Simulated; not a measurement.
# Into the barrier: FePt/CaTiO₃/SrMoO₃

The density of states of FePt/CaTiO₃/SrMoO₃, layer by layer along the current (PBE). Dotted lines bound the barrier, the dashed one is the Fermi level; the scale's end colour stands for higher values too. The parts are FePt L1_0 (001) sqrt2 x sqrt2, CaTiO3 perovskite (001) and SrMoO3 perovskite (001). To fit on one net, parts of the stack are strained in the plane by up to 3.5 %. Spin–orbit coupling is left out. The barrier's end planes leave it with Ca₄Ti₅O₁₄ in the cell rather than whole units of CaTiO₃. The stack stands between vacuum, so its outermost layers are free surfaces. The barrier's ions are shifted into a polar arrangement.

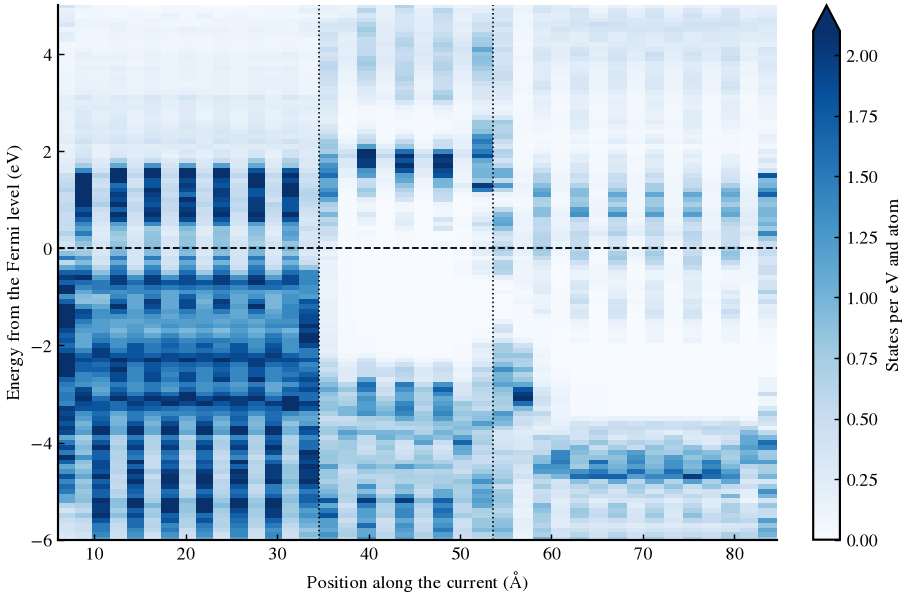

Within 0.15 eV of the Fermi level the layers inside the left electrode have about 0.90 (Fe) and about 0.34 (Pt) states per eV and atom and those inside the right one 0.076 to 0.18 (O/Sr) and 0.50 to 0.71 (Mo/O); the barrier's first layer has 0.18 (O/Ti), its last one 0.21 (O/Ti), and those between them 0.00049 to 0.052 (Ca/O) and 0.0073 to 0.039 (O/Ti). States of a metal reach a little way into an insulator beside it; here few of them are left in the middle.

Values given without a source come from calculations.

Cost of the run (SCF, transmission and DOS, PBE, spin-polarised, Sr7Ca4Ti5Fe14Mo8Pt16O37, 91 atoms, k-mesh 8×8×1, cutoff 420 eV): 1.8 min of wall time on 1 × NVIDIA GB200 (shared by up to 2 runs) with 8 threads of Arm Neoverse V2, shared host.
